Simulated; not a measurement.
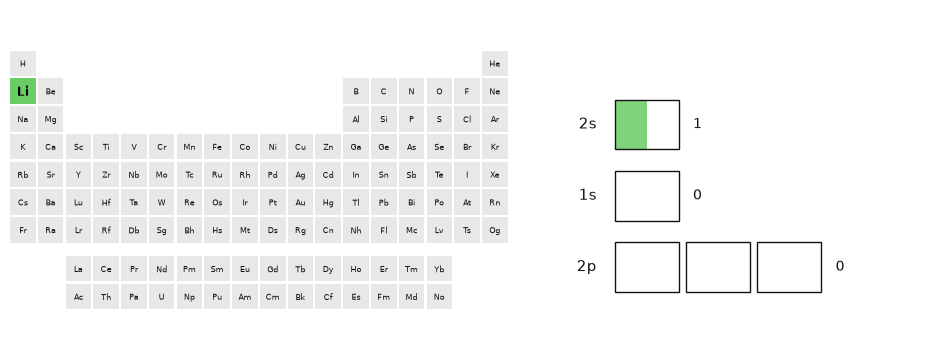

Left, the place of lithium in the periodic table; right, the outer shells as the input fills them: a box for each of the 2l + 1 orbitals, shaded by the share of the shell that is filled, with the electron count at the right.

**Atomic calculation, with input and output: Li²⁺**

Li²⁺, configuration 2s1 1s0 2p0. Level asked for: scalar-relativistic Kohn-Sham, HCTH/407, spin-polarised, spherical densities, finite nucleus (a radial solver).

### The input
```
Z 3
configuration 2s1 1s0 2p0
relativity scalar-relativistic
functional hcth_407
spin polarised
nucleus finite rms 2.444 fm
c 137.035999084
```

Energies in input and log are in hartree, lengths in bohr (the nuclear radius in fm).

Hardware: 1 thread of Arm Neoverse N1, 77 GiB of memory available, shared host.

The run was one of a batch that the task file lists, launched with:
```bash
python <driver script> task.json out
```

### The program's output
```
2s      1   1.0000          -1.00691030
1s      1   0.0000          -4.50053918
2p      1   0.0000          -1.12507863
Etot -1.173606224554217
Ekin 1.162592734249269
Encl -2.286805086579045
Eh 0.2325609276822535
Exc -0.28195479990669436
err 0.023687470436610198
it 170
```

### Outcome

- outcome: not converged
- total energy: −1.173606 hartree
- kinetic energy: 1.162593 hartree
- electron–nucleus energy: −2.286805 hartree
- Hartree energy: 0.232561 hartree
- exchange–correlation energy: −0.281955 hartree
- SCF iterations: 170
- wall time: 0.68 s

### Diagnosis

The run did not meet its convergence test in 170 iterations, so its last values are not results.
